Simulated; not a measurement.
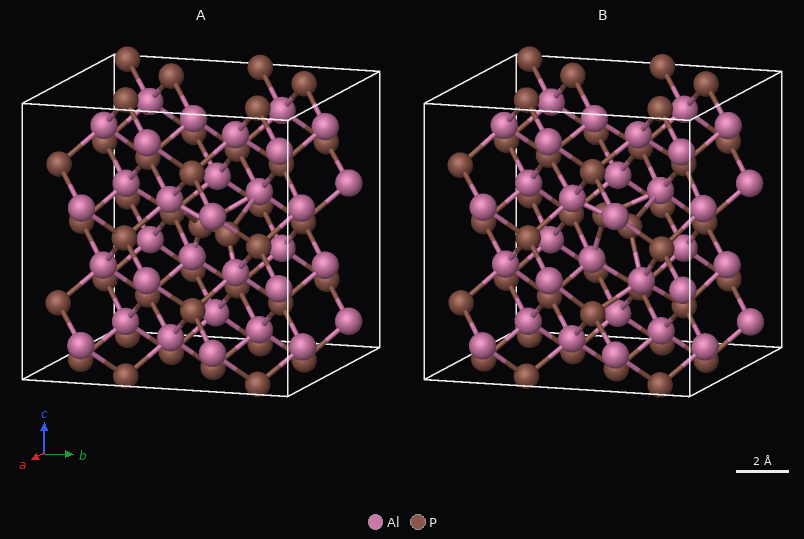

Two geometries of a defect cell of composition Al32P33 (cell charge −1), drawn at one scale. One is the start of a relaxation, the other its converged end. Style: ball-and-stick. Shown: the cell of the calculation (origin shifted), slightly off an axis.

These are results of an electronic-structure code, DFT, PBEsol, PAW, plane waves, not measurements. Settings: plane-wave cutoff 420 eV; k-point mesh 1 × 1 × 1; mesh shifted by (0.25, 0.25, 0.25); no spin polarisation; atoms relaxed in a fixed cell; force threshold 0.03 eV/Å; at most 80 steps.

Which of the two is the end point?

Structure B is the relaxed one. The atoms of the start lie slightly off their symmetric places, so part of the fall in energy undoes that. After 6 geometry steps the energy has fallen by 16.163 eV per cell of the calculation. The largest force component goes from 30 to 0.02 eV/Å. The atom that moves furthest is a P atom (0.48 Å along [1 1 3]). By element the largest moves are P 0.48 Å, Al 0.42 Å. The lattice vectors keep their values. Among the contacts that change: Al–P 1.565 → 2.268 Å, Al–P 1.566 → 2.241 Å, P–P 2.653 → 3.025 Å, Al–P 2.675 → 2.377 Å. Among the angles between lasting bonds that change: Al–P–Al 92.7° → 106.5°, Al–P–Al 112.3° → 100.1°, Al–P–Al 111.2° → 100.1°.

Limits of the set-up: the cell is charged, on a uniform background, and energies carry no finite-size correction.

The PBEsol relaxation behind this (65 atoms in its input) needed 66 s of wall time on 7 threads of Arm Neoverse V2. Launch command: `dft run in.yaml --threads 7 --pin off --max-ram 13300MiB --runs-dir r --events-out ev --progress --plain`. The host was shared with other jobs. The program was a development build.
